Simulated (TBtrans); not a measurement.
# Transmission: Nb chain with two Al atoms in line

The transmission of a Nb chain with two Al atoms in line, at zero bias (PBE in SIESTA and TBtrans, DZP basis). The grey steps count the channels that the perfect lead has open at each energy, the most that could pass. Both spins are treated alike.

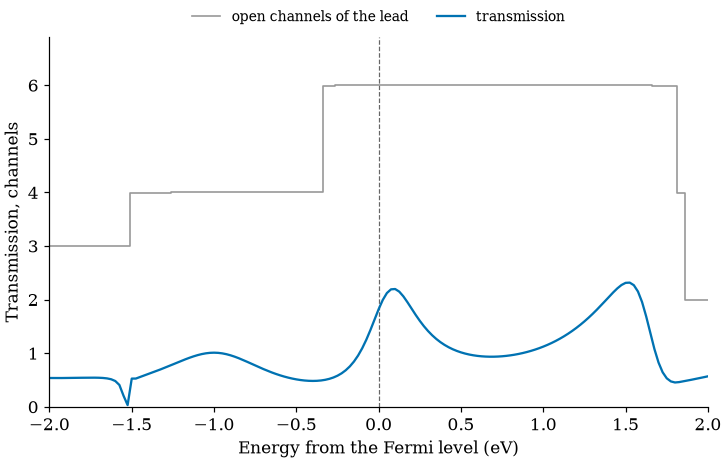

At the Fermi level the lead offers six channels for each spin, of which 1.82 get through. That makes a conductance of 1.82 G₀ (G₀ = 2e²/h) at low temperature; averaged over the energies that count at 300 K it is 1.78 G₀. The leads are straight, evenly spaced chains, which a free chain of such atoms needn't be.

Unless a measurement is named, the values are calculated.

Measured cost: 2.6 s on 4 MPI ranks of Arm Neoverse V2, shared host (TBtrans, transmission, PBE, Nb6Al, 14 atoms, k-mesh 1×1×2, basis DZP, transverse mesh 1×1). The earlier runs whose files it reads are not counted.
